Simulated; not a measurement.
# Where the states of liquid aqueous ZnCl₂ at 298 K lie

Liquid aqueous ZnCl₂ at 298 K. The cell, 333 atoms, is a snapshot of molecular dynamics with a classical force field. Computed with PBE (a plane-wave cutoff of 420 eV and the Γ point alone). The curves show what each element contributes.

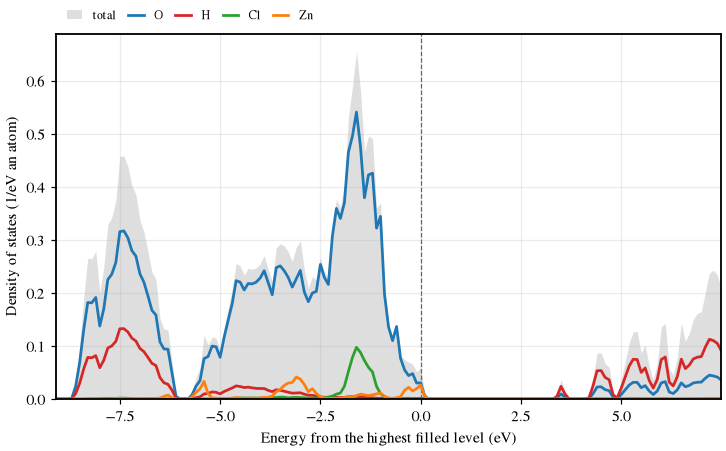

The gap between the highest filled and the lowest empty level is 3.5 eV. Only the Γ point was run; other k-points may narrow this a little. The uppermost 1.5 eV of filled states are mostly O p (about 85 %). The coloured curves come from projections on atomic orbitals, which miss part of the empty states. The lone peak at 3.5 eV is a single level: the Γ point catches only the bottom of that band, and more k-points would fill the empty stretch above it. Gaps from PBE are as a rule too small. Another cell of the same composition would give somewhat different levels, above all at the edges of the gap, where single levels can stand apart from the rest.

Measured cost: 7.5 s on 1 × NVIDIA H100 80GB HBM3 with 6 threads of AMD EPYC 7R13 (Zen 3), shared host (SCF and DOS, PBE, Zn2H218Cl4O109, 333 atoms, k-mesh 1×1×1, cutoff 420 eV).
